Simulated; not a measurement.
## Correcting a cheap level on molecular compounds of W

The vertical ionisation energy (cation less neutral) in eV of 6 molecular compounds of W: x at wB97X-V/def2-TZVPP, y at CCSD(T)/def2-TZVPP. Shapes, held fixed at every level: PBE0-D4/def2-TZVP. Flexible molecules stand in one conformer, not always the lowest. Programs: an electronic-structure code.

```
                                        molecule  x (eV)  y (eV)
  CH6O4SW (SMILES C[O][W]([OH])([OH])([OH])=[S])    9.45    9.44
CH4ClFO2SW (SMILES C[O][W]([OH])([F])(=[S])[Cl])   10.02   10.03
                                       W(OH)3Cl3   10.86   10.63
                                       W(OH)4ClF   10.92       ?
CH3Cl3O2W (SMILES C[O][W](=[O])([Cl])([Cl])[Cl])   11.01   10.75
                                      W(OH)3Cl2F   11.05   10.79
```

Problem. Fit y = c + s·x to the known rows and predict y for W(OH)4ClF.

Solution. 
1. Means of the 5 rows: x = 10.4780, y = 10.328.
2. Σ(Δx)² = 2.0227, Σ(Δx·Δy) = 1.6535, so the slope is 1.6535/2.0227 = 0.81747.
3. Intercept: 10.328 − (0.81747) × 10.4780 = 1.763. The largest residual of the fit is 0.076.
4. W(OH)4ClF: 1.763 + 0.81747 × 10.92 = 10.69 eV.

CCSD(T)/def2-TZVPP gives 10.73 eV, so the prediction is off by -0.04 eV, within the largest residual. Uncorrected, wB97X-V/def2-TZVPP misses it by +0.19 eV, and the other rows by 0.15 on average. The line overshoots: the miss goes from +0.19 to -0.04. Left out in turn, the other rows are missed by 0.06 eV on average, so much of the error is systematic among these molecules. Cations run unrestricted. For atoms past krypton def2 sets carry core potentials with scalar relativity. Outer-core shells of W are correlated, in sets that cover them unevenly.

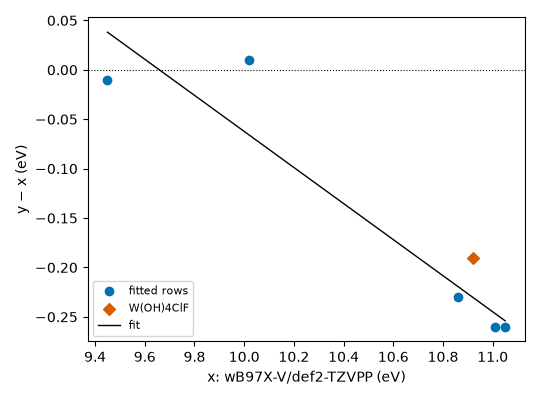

The correction y − x against x, with the fitted line and the withheld molecule.

Wall-clock times with 10 to 13 atoms in the input: wB97X-V/def2-TZVPP single point (6 runs), 4.5 to 20 s each; CCSD(T)/def2-TZVPP single point (6 runs), 12 to 28 s each. They ran on one NVIDIA H100 GPU, with 2 to 3 threads of AMD EPYC 7R13 (where recorded). Launch command of the longest: `dft run in.yaml --threads 2 --pin off --events-out ev --progress --plain --max-ram 32768MiB --backend cuda --devices 0, --max-vram 18GiB`. This isn't a like-for-like benchmark. Some hosts and some GPUs were shared with other jobs. The program was a development build.
